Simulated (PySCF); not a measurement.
# MgHCl (SMILES [MgH][Cl]) at 6 levels

Aim: a comparison of 6 runs (SVWN5/STO-3G, BCCD(T)/STO-3G, CCSDT(Q)/STO-3G, CCSDTQ/STO-3G, NEVPT2(2,2)/STO-3G, QCISD(T)/STO-3G) of MgHCl. 

Program for the calculation: PySCF 2.14.0.

7 further runs of the same task are left out: 7 set aside as unsound or not needed.

**1. The system as given**

MgHCl: 3 atoms, total charge 0, spin state singlet. As SMILES, `[MgH][Cl]`. The shape is that of a PBE0-D4/def2-TZVP optimisation.

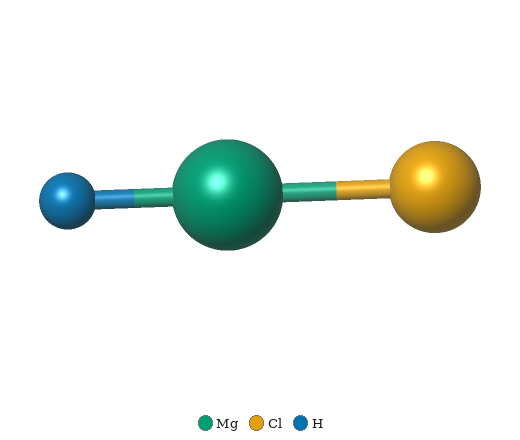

The structure, seen from a chosen angle (magnesium teal, chlorine amber, hydrogen blue).

**2. A single-point energy at SVWN5/STO-3G (run 1)**

Input file run.py:

```python
# [MgH][Cl]
from pyscf import gto, dft

mol = gto.M(
    atom='''
Mg      -0.150000      -0.002000      -0.082600
Cl       1.766500      -0.265500       0.937500
H       -1.627500       0.202700      -0.868200
''',
    spin=0,
    max_memory=1860,
    verbose=3,
    basis='sto-3g',
)

myscf = dft.RKS(mol, xc='svwn')
myscf.conv_tol = 1e-10
myscf.grids.level = 5
myscf.kernel()
if not myscf.converged:
    myscf = myscf.newton().run(myscf.mo_coeff, myscf.mo_occ)

etot = myscf.e_tot
print('E(%s) = %.9f' % ('SVWN5', etot))
```

Command:

```bash
$ OMP_NUM_THREADS=1 python run.py
```

The program printed:

```text
converged SCF energy = -650.907380448854
E(SVWN5) = -650.907380449
```

Run time: 1.4 s. Hardware: 1 thread of Arm Neoverse V1, shared host; peak memory 0.13 GiB.

**3. A single-point energy at BCCD(T)/STO-3G (run 2)**

Input file run.py:

```python
# [MgH][Cl]
from pyscf import gto, scf, cc
from pyscf.cc.bccd import bccd_kernel_

mol = gto.Mole()
mol.atom = 'Mg -0.150000 -0.002000 -0.082600; Cl 1.766500 -0.265500 0.937500; H -1.627500 0.202700 -0.868200'
mol.basis = 'sto-3g'
mol.verbose = 3
mol.charge = 0
mol.max_memory = 1860
mol.build()

mf = scf.RHF(mol)
mf.conv_tol = 1e-10
mf.kernel()
if not mf.converged:
    mf = mf.newton().run(mf.mo_coeff, mf.mo_occ)

mycc = cc.CCSD(mf, frozen=6).run()
mycc = bccd_kernel_(mycc, diis=True)
e_t = mycc.ccsd_t()
e_tot = mycc.e_tot + e_t
print(f'total energy: {e_tot:.8f} hartree')
```

Command:

```bash
$ OMP_NUM_THREADS=1 python run.py
```

The program printed:

```text
converged SCF energy = -652.35893187147
E(CCSD) = -652.4048167021284  E_corr = -0.04588483065804515
BCCD loop starts.

******** <class 'pyscf.cc.ccsd.CCSD'> ********
CC2 = 0
CCSD nocc = 9, nmo = 13
frozen orbitals 6
max_cycle = 50
direct = 0
conv_tol = 1e-07
conv_tol_normt = 1e-05
diis_space = 6
diis_start_cycle = 0
diis_start_energy_diff = 1e+09
Init E_corr(CCSD) = -0.0456536444543718
cycle = 1  E_corr(CCSD) = -0.0484832609838254  dE = -0.00282961653  norm(t1,t2) = 0.0270388
cycle = 2  E_corr(CCSD) = -0.0477363158721626  dE = 0.000746945112  norm(t1,t2) = 0.00610333
cycle = 3  E_corr(CCSD) = -0.0475866666670709  dE = 0.000149649205  norm(t1,t2) = 0.00232248
cycle = 4  E_corr(CCSD) = -0.0474985498830286  dE = 8.8116784e-05  norm(t1,t2) = 0.000619163
cycle = 5  E_corr(CCSD) = -0.0474794551454197  dE = 1.90947376e-05  norm(t1,t2) = 0.000187344
cycle = 6  E_corr(CCSD) = -0.0474802769650522  dE = -8.21819633e-07  norm(t1,t2) = 3.97029e-05
cycle = 7  E_corr(CCSD) = -0.0474805039427022  dE = -2.2697765e-07  norm(t1,t2) = 1.3521e-05
cycle = 8  E_corr(CCSD) = -0.0474804808036086  dE = 2.31390936e-08  norm(t1,t2) = 2.18286e-06
CCSD converged
E(CCSD) = -652.4047251529212  E_corr = -0.04748048080360859
BCC iter:    0  E:    -652.404725152921  dE:    9.155e-05  |t1|:    3.350e-03

******** <class 'pyscf.cc.ccsd.CCSD'> ********
CC2 = 0
CCSD nocc = 9, nmo = 13
frozen orbitals 6
max_cycle = 50
direct = 0
conv_tol = 1e-07
conv_tol_normt = 1e-05
diis_space = 6
diis_start_cycle = 0
diis_start_energy_diff = 1e+09
Init E_corr(CCSD) = -0.0473684408627248
cycle = 1  E_corr(CCSD) = -0.0472007134502652  dE = 0.000167727412  norm(t1,t2) = 0.00278015
cycle = 2  E_corr(CCSD) = -0.0472324260758967  dE = -3.17126256e-05  norm(t1,t2) = 0.000569412
cycle = 3  E_corr(CCSD) = -0.0472524565419703  dE = -2.00304661e-05  norm(t1,t2) = 0.000194042
cycle = 4  E_corr(CCSD) = -0.0472583729587304  dE = -5.91641676e-06  norm(t1,t2) = 4.4358e-05
cycle = 5  E_corr(CCSD) = -0.0472606170684237  dE = -2.24410969e-06  norm(t1,t2) = 1.56253e-05
cycle = 6  E_corr(CCSD) = -0.0472605943342187  dE = 2.2734205e-08  norm(t1,t2) = 2.67522e-06
CCSD converged
E(CCSD) = -652.404728555219  E_corr = -0.04726059433421875
BCC iter:    1  E:    -652.404728555219  dE:   -3.402e-06  |t1|:    1.598e-04

******** <class 'pyscf.cc.ccsd.CCSD'> ********
CC2 = 0
CCSD nocc = 9, nmo = 13
frozen orbitals 6
max_cycle = 50
direct = 0
conv_tol = 1e-07
conv_tol_normt = 1e-05
diis_space = 6
diis_start_cycle = 0
diis_start_energy_diff = 1e+09
Init E_corr(CCSD) = -0.0472600521704418
cycle = 1  E_corr(CCSD) = -0.0472589104182689  dE = 1.14175217e-06  norm(t1,t2) = 0.000139152
cycle = 2  E_corr(CCSD) = -0.047261154975163  dE = -2.24455689e-06  norm(t1,t2) = 2.27987e-05
cycle = 3  E_corr(CCSD) = -0.0472604065885378  dE = 7.48386625e-07  norm(t1,t2) = 7.91426e-06
cycle = 4  E_corr(CCSD) = -0.04726030115892  dE = 1.05429618e-07  norm(t1,t2) = 2.08651e-06
cycle = 5  E_corr(CCSD) = -0.0472601831578039  dE = 1.18001116e-07  norm(t1,t2) = 7.05157e-07
cycle = 6  E_corr(CCSD) = -0.0472601789656879  dE = 4.19211603e-09  norm(t1,t2) = 9.18745e-08
CCSD converged
E(CCSD) = -652.4047289012136  E_corr = -0.04726017896568787
BCC iter:    2  E:    -652.404728901214  dE:   -3.460e-07  |t1|:    4.199e-06
CCSD(T) correction = -0.00131605423932649
total energy: -652.40604496 hartree
```

Wall time 1.2 s (1 thread of Arm Neoverse V1, shared host); peak memory 0.098 GiB.

Runs 3 to 5 aren't shown in full; the table further down has their settings and results.

**4. The energy at QCISD(T)/STO-3G (run 6)**

Input file calc.py:

```python
from pyscf import gto, cc

mol = gto.M(
    atom='''
Mg    -0.150000    -0.002000    -0.082600
Cl     1.766500    -0.265500     0.937500
H     -1.627500     0.202700    -0.868200
''',
    spin=0,
    basis='sto-3g',
    max_memory=1860,
    verbose=3,
)

calc0 = mol.RHF()
calc0.conv_tol = 1e-10
calc0.kernel()
if not calc0.converged:
    calc0 = calc0.newton().run(calc0.mo_coeff, calc0.mo_occ)

mycc = cc.QCISD(calc0, frozen=6)
mycc.kernel()
e_t = mycc.qcisd_t()
e_final = mycc.e_tot + e_t
print('E(%s) = %.9f' % ('QCISD(T)', e_final))
```

Command:

```bash
$ OMP_NUM_THREADS=1 python calc.py
```

The program printed:

```text
converged SCF energy = -652.35893187147
E(QCISD) = -652.4049107359098  E_corr = -0.04597886443940324
QCISD(T) correction = -0.0011714203007261
E(QCISD(T)) = -652.406082156
```

It took 1 s on 1 thread of Arm Neoverse V1, shared host; peak memory 0.11 GiB.

**5. Overview of the runs**

```csv
run,level,integration grid,frozen core orbitals,energy (Eh),dipole moment (D) of the reference,HOMO energy (eV),LUMO energy (eV),wall time
1,SVWN5/STO-3G,5,–,-650.907380,3.02,-3.53,3.89,1.4 s
2,BCCD(T)/STO-3G,–,6,-652.406045,–,–,–,1.2 s
3,CCSDT(Q)/STO-3G,–,6,-652.406056,3.17,-8.40,9.32,3.3 s
4,CCSDTQ/STO-3G,–,6,-652.406057,3.17,-8.40,9.31,16 s
5,"NEVPT2(2,2)/STO-3G",–,–,-652.402830,3.17,-8.40,9.31,1.1 s
6,QCISD(T)/STO-3G,–,6,-652.406082,3.17,-8.40,9.31,1 s
```

**6. Outcome**

| quantity | value |
| --- | --- |
| run 6: total energy | -652.40608 Eh |
| run 6: dipole moment (Hartree–Fock density) | 3.17 D |
| run 6: HOMO energy (Hartree–Fock orbitals) | -8.40 eV |
| run 6: LUMO energy (Hartree–Fock orbitals) | 9.31 eV |
| run 6: HOMO–LUMO gap (Hartree–Fock orbitals) | 17.71 eV |
| run 6: correlation energy (6 core orbitals frozen) | -47.2 mEh |
| run 6: (T) correction | -1.17 mEh |
| run 6: T1 diagnostic | 0.007 |

In words: In runs 1, 2, 3, 4, 5, 6 the basis is minimal, so the values are rough. All runs together took 24 s, the longest 16 s.
